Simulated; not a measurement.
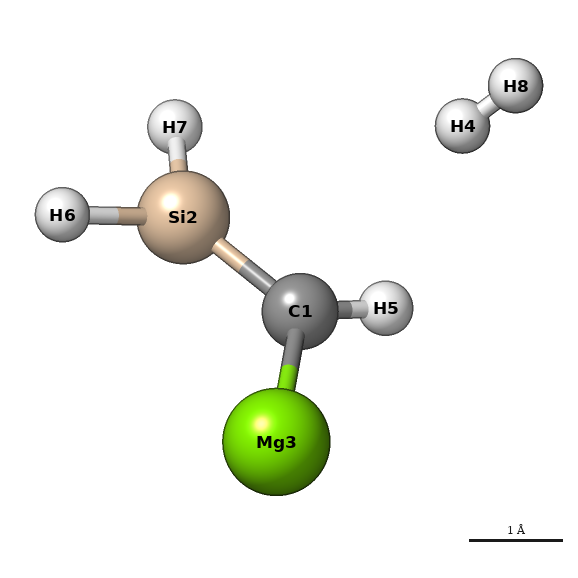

The atoms are numbered. The species has charge −1 and is a spin singlet. The geometry was computed by an optimisation with PBE0-D4/def2-TZVPD. No frequency run is at hand to confirm it as a minimum.

> What is the geometry at Si2?

Si2 has 3 neighbours (C1 at 1.70, H6 at 1.49, H7 at 1.50 Å); the arrangement is trigonal planar.

> How are the neighbours of atom 1 arranged?

C1 has 3 neighbours (Si2 at 1.70, Mg3 at 2.21, H5 at 1.10 Å); the arrangement is trigonal planar.

Timing: the PBE0-D4/def2-TZVPD run behind this (8 atoms in its input) took 72 s of wall time on 2 threads of Arm Neoverse V1. The host was shared, so the time is rough. The program was a development build.
